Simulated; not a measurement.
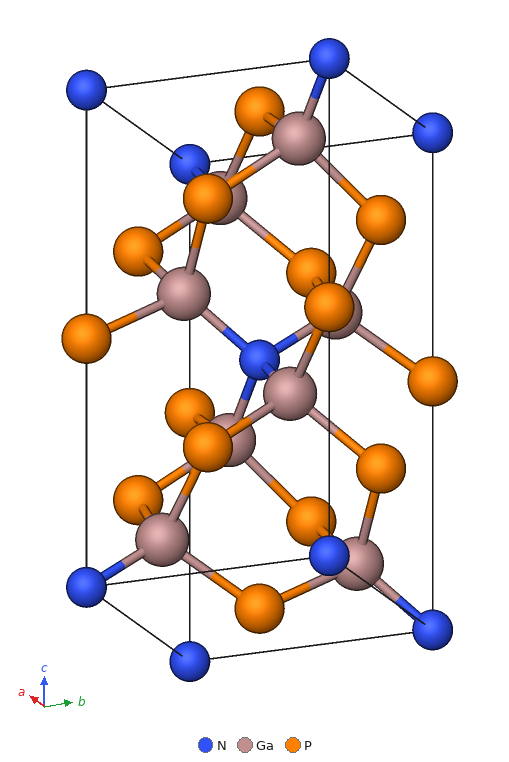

An orthographic ball-and-stick view of the structure, from a general direction. The frame is the conventional unit cell; atoms at its boundary are shown with their periodic copies.

Ga4P3N, space group I-42m (No. 121), a = 5.22 Å, b = 5.22 Å, c = 10.34 Å, α = 90.00°, β = 90.00°, γ = 90.00°.

Run with difference of finished runs, DFT, HSE06, plane waves, PAW and these settings: plane-wave cutoff 420 eV.

**How large a gap does the method give, if there is one?**

A semiconductor at this level, with a gap of 1.69 eV.

It derives from a structure type filled with these elements by a generator (whether the compound takes this form wasn't checked). Earlier steps of the study may have refined or changed the cell and positions. A calculation with the program used it as input.
